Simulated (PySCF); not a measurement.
# C2H8N2Si: core binding energies at several levels of theory, part 2 of 3

PySCF 2.14.0. Atoms count from 0. The steps go on from the part before.

## Step 5: Core-electron binding energies: PBE0, X2C

What the job is given:

```
{"job": {"kind": "xps", "xc": "PBE0"}, "charge": 0, "multiplicity": 1}
C      1.864080    -0.859827     0.417854
C      1.316423     0.082479    -0.359699
Si    -0.533889     0.344891    -0.518147
N     -1.255150    -1.140952    -0.005937
N     -1.234946     1.590605     0.456978
H      1.239402    -1.549145     0.998065
H      2.948665    -0.986389     0.516708
H      1.992799     0.750306    -0.911867
H     -0.808397     0.806796    -1.920054
H     -0.902284    -2.027630    -0.346173
H     -2.259610    -1.169062     0.127976
H     -1.048370     1.613687     1.453602
H     -1.314336     2.526796     0.078277
```

With the program's defaults for keys left out, this is: delta-SCF UKS PBE0, pcX-2 on the ionised atom, pcseg-1 elsewhere, spin-free X2C.

The log of the run:

```text
ground state, core basis on atom 0 (C), 145 functions
  cycle   1  E = -480.24962973  |g| = 5.37e-01
  cycle   2  E = -480.21248485  |g| = 6.73e-01
  cycle   3  E = -480.31512644  |g| = 5.24e-02
  cycle   4  E = -480.31567737  |g| = 2.44e-02
  cycle   5  E = -480.31582938  |g| = 3.08e-03
  cycle   6  E = -480.31583264  |g| = 1.69e-03
  cycle   7  E = -480.31583255  |g| = 4.10e-04
  E(ground) = -480.31602995 Eh
hole in C 1s of atom 0
  cycle   1  E = -469.09359753  |g| = 1.51e+00
  cycle   2  E = -467.55731045  |g| = 2.04e+00
  cycle   3  E = -469.37194274  |g| = 7.61e-01
  cycle   4  E = -469.63213530  |g| = 2.68e-01
  cycle   5  E = -469.66075316  |g| = 1.03e-01
  cycle   6  E = -469.66533048  |g| = 2.40e-02
  cycle   7  E = -469.66568839  |g| = 8.48e-03
  cycle   8  E = -469.66575444  |g| = 3.39e-03
  cycle   9  E = -469.66577905  |g| = 1.96e-03
  cycle  10  E = -469.66579163  |g| = 1.16e-03
  cycle  11  E = -469.66579420  |g| = 7.07e-04
  cycle  12  E = -469.66579538  |g| = 1.41e-04
  E(ion) = -469.66593049 Eh   <S^2> = 0.7841   hole on atom = 1.000   binding energy = 289.804 eV
ground state, core basis on atom 1 (C), 145 functions
  cycle   1  E = -480.31689363  |g| = 5.87e-02
  cycle   2  E = -480.31677830  |g| = 2.64e-02
  cycle   3  E = -480.31670269  |g| = 3.13e-02
  cycle   4  E = -480.31695827  |g| = 8.17e-04
  cycle   5  E = -480.31695868  |g| = 1.44e-04
  E(ground) = -480.31716374 Eh
hole in C 1s of atom 1
  cycle   1  E = -469.11018906  |g| = 1.52e+00
  cycle   2  E = -468.05194829  |g| = 1.94e+00
  cycle   3  E = -469.55268871  |g| = 5.07e-01
  cycle   4  E = -469.64555791  |g| = 2.86e-01
  cycle   5  E = -469.68050383  |g| = 6.90e-02
  cycle   6  E = -469.68264592  |g| = 2.34e-02
  cycle   7  E = -469.68299075  |g| = 7.97e-03
  cycle   8  E = -469.68313165  |g| = 4.55e-03
  cycle   9  E = -469.68321558  |g| = 3.53e-03
  cycle  10  E = -469.68324816  |g| = 1.26e-03
  cycle  11  E = -469.68325068  |g| = 4.71e-04
  E(ion) = -469.68334418 Eh   <S^2> = 0.7886   hole on atom = 1.000   binding energy = 289.361 eV
ground state, core basis on atom 2 (Si), 156 functions
  cycle   1  E = -480.39120029  |g| = 2.11e-01
  cycle   2  E = -480.39131694  |g| = 3.80e-02
  cycle   3  E = -480.39136453  |g| = 2.83e-02
  cycle   4  E = -480.39151641  |g| = 7.57e-03
  cycle   5  E = -480.39153035  |g| = 1.27e-03
  cycle   6  E = -480.39153040  |g| = 2.49e-04
  E(ground) = -480.39176832 Eh
hole in Si 1s of atom 2
  cycle   1  E = -411.54022736  |g| = 4.39e+00
  cycle   2  E = -411.87802725  |g| = 1.94e+00
  cycle   3  E = -412.35237941  |g| = 6.97e-01
  cycle   4  E = -412.55903656  |g| = 3.10e-01
  cycle   5  E = -412.60393201  |g| = 1.05e-01
  cycle   6  E = -412.60952001  |g| = 1.59e-02
  cycle   7  E = -412.60962055  |g| = 7.02e-03
  cycle   8  E = -412.60964416  |g| = 1.37e-03
  cycle   9  E = -412.60964461  |g| = 4.12e-04
  E(ion) = -412.60983476 Eh   <S^2> = 0.7516   hole on atom = 1.000   binding energy = 1844.440 eV
hole in Si 2p of atom 2
  cycle   1  E = -476.15513499  |g| = 1.23e+00
  cycle   2  E = -476.12010655  |g| = 1.01e+00
  cycle   3  E = -476.43600250  |g| = 2.85e-01
  cycle   4  E = -476.47366747  |g| = 1.08e-01
  cycle   5  E = -476.47901584  |g| = 3.58e-02
  cycle   6  E = -476.47964366  |g| = 8.61e-03
  cycle   7  E = -476.47968051  |g| = 1.27e-03
  cycle   8  E = -476.47968135  |g| = 7.59e-04
  cycle   9  E = -476.47968146  |g| = 1.99e-04
  E(ion) = -476.47986542 Eh   <S^2> = 0.7523   hole on atom = 1.002   binding energy = 106.448 eV
  2p3/2 = 106.256 eV   2p1/2 = 106.873 eV
ground state, core basis on atom 3 (N), 145 functions
  cycle   1  E = -480.32857900  |g| = 7.34e-02
  cycle   2  E = -480.32857994  |g| = 1.85e-02
  cycle   3  E = -480.32855670  |g| = 2.17e-02
  cycle   4  E = -480.32865710  |g| = 2.02e-03
  cycle   5  E = -480.32865693  |g| = 1.76e-04
  E(ground) = -480.32881782 Eh
hole in N 1s of atom 3
  cycle   1  E = -464.79668812  |g| = 1.87e+00
  cycle   2  E = -464.51686958  |g| = 1.82e+00
  cycle   3  E = -465.46507885  |g| = 2.64e-01
  cycle   4  E = -465.48477198  |g| = 9.29e-02
  cycle   5  E = -465.48837336  |g| = 2.76e-02
  cycle   6  E = -465.48869639  |g| = 7.23e-03
  cycle   7  E = -465.48872247  |g| = 2.92e-03
  cycle   8  E = -465.48872746  |g| = 1.43e-03
  cycle   9  E = -465.48872835  |g| = 4.92e-04
  E(ion) = -465.48899796 Eh   <S^2> = 0.7601   hole on atom = 1.000   binding energy = 403.812 eV
```

It took 26 s on 1 thread of Arm Neoverse V2, shared host; peak memory 0.64 GiB.

Binding energies by hole, beside the orbital energy of the ground state; the difference holds orbital relaxation and, for a density functional, its self-interaction error:

```csv
hole,stands for,environment,ΔSCF (eV; 2p as the shell's mean),−ε (eV),⟨S²⟩
C1s on C0,C0,terminal =CH2 carbon,289.80,278.4,0.784
C1s on C1,C1,alkene CH,289.36,278.0,0.789
Si1s on Si2,Si2,"silicon bonded to C, 2 N, H",1844.44,1806.5,0.752
Si2p on Si2,Si2,"silicon bonded to C, 2 N, H",106.46,99.3,0.752
N1s on N3,"N3, N4","nitrogen bonded to Si, 2 H",403.81,390.8,0.760
```

Each hole run stands for the others of its class of like atoms.

With the spin-orbit splitting: Si2 2p3/2 106.26, 2p1/2 106.87 eV. The table gives each 2p level as the mean over the whole 2p shell (two parts 2p3/2, one part 2p1/2), which differs a little from the single hole in the log.

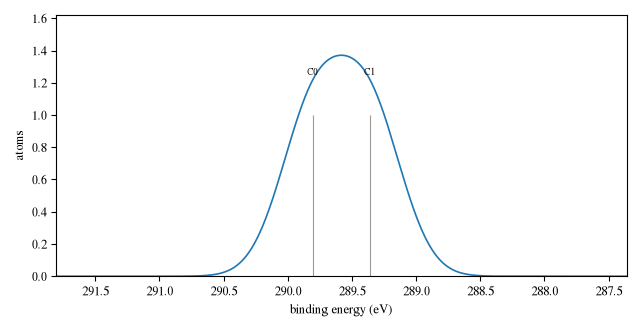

The C1s photoelectron lines, weighted by the number of atoms. Lines are broadened to a width of 0.60 eV (Gaussian).

## Step 6: Core-electron binding energies: PBE, X2C

The job, as its differences from that of step 5:

```diff
@@ -1,2 +1,2 @@
-{"job": {"kind": "xps", "xc": "PBE0"}, "charge": 0, "multiplicity": 1}
+{"job": {"kind": "xps", "xc": "PBE"}, "charge": 0, "multiplicity": 1}
 C      1.864080    -0.859827     0.417854
```

With the program's defaults for keys left out, this is: delta-SCF UKS PBE, pcX-2 on the ionised atom, pcseg-1 elsewhere, spin-free X2C.

The log of the run:

```text
ground state, core basis on atom 0 (C), 145 functions
  cycle   1  E = -480.15038469  |g| = 7.17e-01
  cycle   2  E = -479.89545716  |g| = 1.25e+00
  cycle   3  E = -480.26815498  |g| = 1.20e-01
  cycle   4  E = -480.27160708  |g| = 4.97e-02
  cycle   5  E = -480.27217348  |g| = 1.73e-02
  cycle   6  E = -480.27224144  |g| = 9.71e-03
  cycle   7  E = -480.27226675  |g| = 1.03e-03
  cycle   8  E = -480.27226775  |g| = 5.39e-04
  cycle   9  E = -480.27226776  |g| = 1.63e-04
  E(ground) = -480.27249483 Eh
hole in C 1s of atom 0
  cycle   1  E = -469.06531138  |g| = 1.52e+00
  cycle   2  E = -466.31649714  |g| = 2.51e+00
  cycle   3  E = -469.18515352  |g| = 9.33e-01
  cycle   4  E = -469.52662322  |g| = 4.93e-01
  cycle   5  E = -469.61666988  |g| = 2.08e-01
  cycle   6  E = -469.63497681  |g| = 7.50e-02
  cycle   7  E = -469.63863787  |g| = 1.44e-02
  cycle   8  E = -469.63866670  |g| = 1.33e-02
  cycle   9  E = -469.63874550  |g| = 2.50e-03
  cycle  10  E = -469.63874876  |g| = 1.00e-03
  cycle  11  E = -469.63875019  |g| = 3.06e-04
  E(ion) = -469.63890374 Eh   <S^2> = 0.7731   hole on atom = 1.000   binding energy = 289.355 eV
ground state, core basis on atom 1 (C), 145 functions
  cycle   1  E = -480.27298739  |g| = 7.34e-02
  cycle   2  E = -480.27236481  |g| = 5.20e-02
  cycle   3  E = -480.27174812  |g| = 7.00e-02
  cycle   4  E = -480.27308706  |g| = 5.60e-03
  cycle   5  E = -480.27309647  |g| = 6.66e-04
  cycle   6  E = -480.27309784  |g| = 2.91e-04
  E(ground) = -480.27334180 Eh
hole in C 1s of atom 1
  cycle   1  E = -469.07978064  |g| = 1.53e+00
  cycle   2  E = -466.47420636  |g| = 2.46e+00
  cycle   3  E = -469.21589287  |g| = 9.04e-01
  cycle   4  E = -469.55957216  |g| = 4.56e-01
  cycle   5  E = -469.63341164  |g| = 1.98e-01
  cycle   6  E = -469.64449082  |g| = 1.17e-01
  cycle   7  E = -469.65300008  |g| = 2.79e-02
  cycle   8  E = -469.65335922  |g| = 9.21e-03
  cycle   9  E = -469.65340367  |g| = 2.46e-03
  cycle  10  E = -469.65340967  |g| = 9.55e-04
  cycle  11  E = -469.65341081  |g| = 5.06e-04
  cycle  12  E = -469.65341065  |g| = 1.47e-04
  E(ion) = -469.65350953 Eh   <S^2> = 0.7745   hole on atom = 1.000   binding energy = 288.980 eV
ground state, core basis on atom 2 (Si), 156 functions
  cycle   1  E = -480.34761018  |g| = 2.71e-01
  cycle   2  E = -480.34756174  |g| = 5.95e-02
  cycle   3  E = -480.34744266  |g| = 5.44e-02
  cycle   4  E = -480.34797727  |g| = 1.90e-02
  cycle   5  E = -480.34806061  |g| = 4.84e-03
  cycle   6  E = -480.34806551  |g| = 1.38e-03
  cycle   7  E = -480.34806716  |g| = 1.60e-04
  E(ground) = -480.34836965 Eh
hole in Si 1s of atom 2
  cycle   1  E = -411.53119403  |g| = 4.42e+00
  cycle   2  E = -411.17227105  |g| = 2.48e+00
  cycle   3  E = -411.78046405  |g| = 1.18e+00
  cycle   4  E = -412.39524600  |g| = 6.17e-01
  cycle   5  E = -412.56204541  |g| = 3.00e-01
  cycle   6  E = -412.60908548  |g| = 5.78e-02
  cycle   7  E = -412.61029701  |g| = 3.25e-02
  cycle   8  E = -412.61076892  |g| = 8.91e-03
  cycle   9  E = -412.61080982  |g| = 2.16e-03
  cycle  10  E = -412.61081175  |g| = 6.41e-04
  cycle  11  E = -412.61081151  |g| = 3.14e-04
  E(ion) = -412.61105534 Eh   <S^2> = 0.7513   hole on atom = 1.000   binding energy = 1843.226 eV
hole in Si 2p of atom 2
  cycle   1  E = -476.12194503  |g| = 1.24e+00
  cycle   2  E = -475.68592132  |g| = 1.41e+00
  cycle   3  E = -476.30465175  |g| = 5.05e-01
  cycle   4  E = -476.41612764  |g| = 2.50e-01
  cycle   5  E = -476.44608802  |g| = 8.98e-02
  cycle   6  E = -476.44984479  |g| = 3.17e-02
  cycle   7  E = -476.45034598  |g| = 5.81e-03
  cycle   8  E = -476.45036000  |g| = 2.25e-03
  cycle   9  E = -476.45036256  |g| = 4.84e-04
  E(ion) = -476.45059790 Eh   <S^2> = 0.7515   hole on atom = 1.002   binding energy = 106.064 eV
  2p3/2 = 105.872 eV   2p1/2 = 106.496 eV
ground state, core basis on atom 3 (N), 145 functions
  cycle   1  E = -480.28474926  |g| = 9.23e-02
  cycle   2  E = -480.28462779  |g| = 3.29e-02
  cycle   3  E = -480.28440024  |g| = 4.66e-02
  cycle   4  E = -480.28487762  |g| = 7.35e-03
  cycle   5  E = -480.28489166  |g| = 1.46e-03
  cycle   6  E = -480.28489311  |g| = 7.33e-04
  cycle   7  E = -480.28489288  |g| = 9.88e-05
  E(ground) = -480.28505152 Eh
hole in N 1s of atom 3
  cycle   1  E = -464.76356029  |g| = 1.88e+00
  cycle   2  E = -463.17326092  |g| = 2.52e+00
  cycle   3  E = -465.27214500  |g| = 6.33e-01
  cycle   4  E = -465.31148409  |g| = 5.51e-01
  cycle   5  E = -465.44631509  |g| = 1.45e-01
  cycle   6  E = -465.45441710  |g| = 7.20e-02
  cycle   7  E = -465.45699164  |g| = 2.45e-02
  cycle   8  E = -465.45729609  |g| = 7.85e-03
  cycle   9  E = -465.45732916  |g| = 1.02e-03
  cycle  10  E = -465.45732946  |g| = 3.42e-04
  E(ion) = -465.45764581 Eh   <S^2> = 0.7583   hole on atom = 1.000   binding energy = 403.474 eV
```

Wall time 16 s (1 thread of Arm Neoverse V2, shared host); peak memory 0.52 GiB.

Binding energies by hole, beside the orbital energy of the ground state; the difference holds orbital relaxation and, for a density functional, its self-interaction error:

```csv
hole,stands for,environment,ΔSCF (eV; 2p as the shell's mean),−ε (eV),⟨S²⟩
C1s on C0,C0,terminal =CH2 carbon,289.35,269.1,0.773
C1s on C1,C1,alkene CH,288.98,268.7,0.775
Si1s on Si2,Si2,"silicon bonded to C, 2 N, H",1843.23,1783.3,0.751
Si2p on Si2,Si2,"silicon bonded to C, 2 N, H",106.08,93.8,0.752
N1s on N3,"N3, N4","nitrogen bonded to Si, 2 H",403.47,379.9,0.758
```

Each hole run stands for the others of its class of like atoms.

With the spin-orbit splitting: Si2 2p3/2 105.87, 2p1/2 106.50 eV. The table gives each 2p level as the mean over the whole 2p shell (two parts 2p3/2, one part 2p1/2), which differs a little from the single hole in the log.

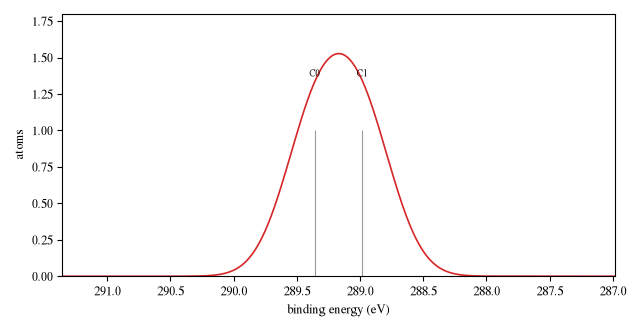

The C1s photoelectron lines, weighted by the number of atoms. Lines are broadened to a width of 0.60 eV (Gaussian).

## Step 7: Core holes by ΔSCF: HF, X2C

The job, as its differences from that of step 6:

```diff
@@ -1,2 +1,2 @@
-{"job": {"kind": "xps", "xc": "PBE"}, "charge": 0, "multiplicity": 1}
+{"job": {"kind": "xps", "xc": "HF"}, "charge": 0, "multiplicity": 1}
 C      1.864080    -0.859827     0.417854
```

Method: delta-SCF UKS HF, pcX-2 on the ionised atom, pcseg-1 elsewhere, spin-free X2C.

The log of the run:

```text
ground state, core basis on atom 0 (C), 145 functions
  cycle   1  E = -478.79748967  |g| = 3.95e-01
  cycle   2  E = -478.84870521  |g| = 1.23e-01
  cycle   3  E = -478.85316409  |g| = 5.69e-02
  cycle   4  E = -478.85402825  |g| = 6.51e-03
  cycle   5  E = -478.85404605  |g| = 1.39e-03
  cycle   6  E = -478.85404736  |g| = 4.52e-04
  E(ground) = -478.85404736 Eh
hole in C 1s of atom 0
  cycle   1  E = -467.61444306  |g| = 1.49e+00
  cycle   2  E = -467.93154276  |g| = 8.71e-01
  cycle   3  E = -468.18196486  |g| = 1.24e-01
  cycle   4  E = -468.19020448  |g| = 3.82e-02
  cycle   5  E = -468.19156784  |g| = 2.25e-02
  cycle   6  E = -468.19307305  |g| = 1.51e-02
  cycle   7  E = -468.19413553  |g| = 1.18e-02
  cycle   8  E = -468.19489210  |g| = 8.91e-03
  cycle   9  E = -468.19559255  |g| = 3.79e-03
  cycle  10  E = -468.19569170  |g| = 9.90e-04
  cycle  11  E = -468.19569464  |g| = 3.85e-04
  E(ion) = -468.19569464 Eh   <S^2> = 0.9469   hole on atom = 1.000   binding energy = 290.029 eV
ground state, core basis on atom 1 (C), 145 functions
  cycle   1  E = -478.85609744  |g| = 2.63e-02
  cycle   2  E = -478.85616582  |g| = 4.86e-03
  cycle   3  E = -478.85617085  |g| = 2.88e-03
  cycle   4  E = -478.85617283  |g| = 3.20e-04
  E(ground) = -478.85617283 Eh
hole in C 1s of atom 1
  cycle   1  E = -467.64087704  |g| = 1.49e+00
  cycle   2  E = -467.94377026  |g| = 8.89e-01
  cycle   3  E = -468.20754052  |g| = 1.32e-01
  cycle   4  E = -468.21587874  |g| = 3.60e-02
  cycle   5  E = -468.21705432  |g| = 2.12e-02
  cycle   6  E = -468.21838494  |g| = 1.55e-02
  cycle   7  E = -468.21946737  |g| = 1.25e-02
  cycle   8  E = -468.22043326  |g| = 9.80e-03
  cycle   9  E = -468.22132746  |g| = 4.19e-03
  cycle  10  E = -468.22145478  |g| = 1.13e-03
  cycle  11  E = -468.22145916  |g| = 3.87e-04
  E(ion) = -468.22145916 Eh   <S^2> = 0.9643   hole on atom = 1.000   binding energy = 289.385 eV
ground state, core basis on atom 2 (Si), 156 functions
  cycle   1  E = -478.93259862  |g| = 7.76e-02
  cycle   2  E = -478.93298230  |g| = 1.03e-02
  cycle   3  E = -478.93300449  |g| = 3.40e-03
  cycle   4  E = -478.93300756  |g| = 8.91e-04
  cycle   5  E = -478.93300792  |g| = 3.07e-04
  E(ground) = -478.93300792 Eh
hole in Si 1s of atom 2
  cycle   1  E = -409.99330462  |g| = 4.32e+00
  cycle   2  E = -410.91183965  |g| = 1.02e+00
  cycle   3  E = -411.02661974  |g| = 1.26e-01
  cycle   4  E = -411.03255633  |g| = 4.18e-02
  cycle   5  E = -411.03343158  |g| = 8.32e-03
  cycle   6  E = -411.03349926  |g| = 3.73e-03
  cycle   7  E = -411.03351848  |g| = 1.44e-03
  cycle   8  E = -411.03352329  |g| = 7.27e-04
  cycle   9  E = -411.03352465  |g| = 4.83e-04
  E(ion) = -411.03352465 Eh   <S^2> = 0.7538   hole on atom = 1.000   binding energy = 1847.639 eV
hole in Si 2p of atom 2
  cycle   1  E = -474.70915262  |g| = 1.21e+00
  cycle   2  E = -474.97733445  |g| = 4.30e-01
  cycle   3  E = -475.02206103  |g| = 5.56e-02
  cycle   4  E = -475.02356654  |g| = 2.26e-02
  cycle   5  E = -475.02389852  |g| = 6.98e-03
  cycle   6  E = -475.02396754  |g| = 3.66e-03
  cycle   7  E = -475.02399266  |g| = 1.54e-03
  cycle   8  E = -475.02399914  |g| = 9.25e-04
  cycle   9  E = -475.02400206  |g| = 7.70e-04
  cycle  10  E = -475.02400522  |g| = 7.14e-04
  cycle  11  E = -475.02400967  |g| = 6.74e-04
  cycle  12  E = -475.02402130  |g| = 5.73e-04
  cycle  13  E = -475.02403901  |g| = 3.48e-04
  E(ion) = -475.02403901 Eh   <S^2> = 0.7623   hole on atom = 1.002   binding energy = 106.368 eV
  2p3/2 = 106.176 eV   2p1/2 = 106.771 eV
ground state, core basis on atom 3 (N), 145 functions
  cycle   1  E = -478.86766200  |g| = 3.04e-02
  cycle   2  E = -478.86776898  |g| = 5.12e-03
  cycle   3  E = -478.86777577  |g| = 2.52e-03
  cycle   4  E = -478.86777730  |g| = 5.09e-04
  cycle   5  E = -478.86777744  |g| = 1.27e-04
  E(ground) = -478.86777744 Eh
hole in N 1s of atom 3
  cycle   1  E = -463.33278038  |g| = 1.84e+00
  cycle   2  E = -463.76507366  |g| = 9.84e-01
  cycle   3  E = -464.01678318  |g| = 1.02e-01
  cycle   4  E = -464.02036654  |g| = 2.10e-02
  cycle   5  E = -464.02083267  |g| = 1.26e-02
  cycle   6  E = -464.02103110  |g| = 5.59e-03
  cycle   7  E = -464.02107959  |g| = 1.64e-03
  cycle   8  E = -464.02108386  |g| = 5.15e-04
  cycle   9  E = -464.02108416  |g| = 1.96e-04
  E(ion) = -464.02108416 Eh   <S^2> = 0.7749   hole on atom = 1.000   binding energy = 403.999 eV
```

Run time: 16 s. Hardware: 1 thread of Arm Neoverse V2, shared host; peak memory 0.51 GiB.

The holes in one table. −ε is the ground-state orbital energy:

```csv
hole,stands for,environment,ΔSCF (eV; 2p as the shell's mean),−ε (eV),⟨S²⟩
C1s on C0,C0,terminal =CH2 carbon,290.03 (doubtful),305.8,0.947
C1s on C1,C1,alkene CH,289.39 (doubtful),305.2,0.964
Si1s on Si2,Si2,"silicon bonded to C, 2 N, H",1847.64,1875.9,0.754
Si2p on Si2,Si2,"silicon bonded to C, 2 N, H",106.37,114.9,0.762
N1s on N3,"N3, N4","nitrogen bonded to Si, 2 H",404.00,422.7,0.775
```

Each hole run stands for the others of its class of like atoms.

Doubtful: the ion did not converge, its hole moved, or its ⟨S²⟩ is well above 0.75.

With the spin-orbit splitting: Si2 2p3/2 106.18, 2p1/2 106.77 eV. The table gives each 2p level as the mean over the whole 2p shell (two parts 2p3/2, one part 2p1/2), which differs a little from the single hole in the log.

[end of part 2 of 3]
